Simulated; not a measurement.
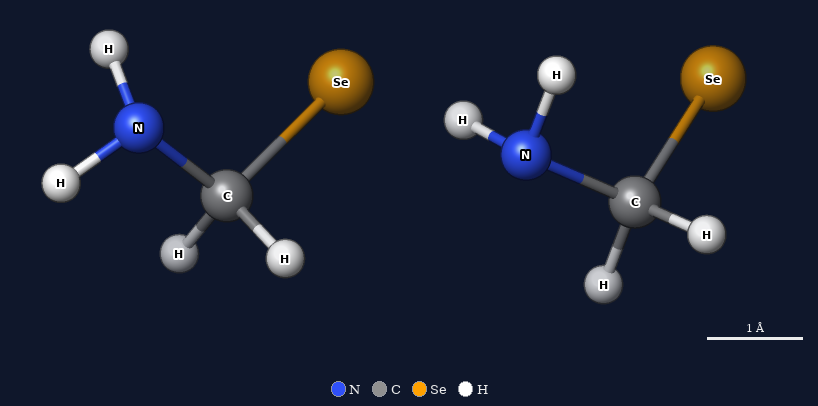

Two geometries of CH$_{4}$NSe (charge −1), drawn at one scale. One is the start of a relaxation, the other its converged end. Style: ball-and-stick. Shown at a tilt.

The calculation used RKS PBE0-D4/def2-TZVPD. Set-up: force threshold 0.005 eV/Å; at most 200 steps.

### Which geometry has the lower energy?

The right one is the relaxed one. The largest move after the best rigid fit is that of an H atom, 1.14 Å. By element the largest moves are H 1.14 Å, Se 0.47 Å, N 0.37 Å, C 0.07 Å. Some distances before and after: C–Se 1.947 → 1.971 Å, C–N 1.448 → 1.464 Å, C–H 1.103 → 1.093 Å. Among the angles between lasting bonds that change: N–C–H 113.2° → 107.9°, H–N–H 107.8° → 102.8°, C–N–H 109.4° → 106.1°. Among other motions, groups turn about C–N by about 100°. The energy falls by 4.52 kcal/mol in 13 geometry steps. Largest force component: 0.51 eV/Å at the start, 0.00038 eV/Å at the end. Cost: 57 s on 2 threads of Arm Neoverse V1, with other jobs on the host.
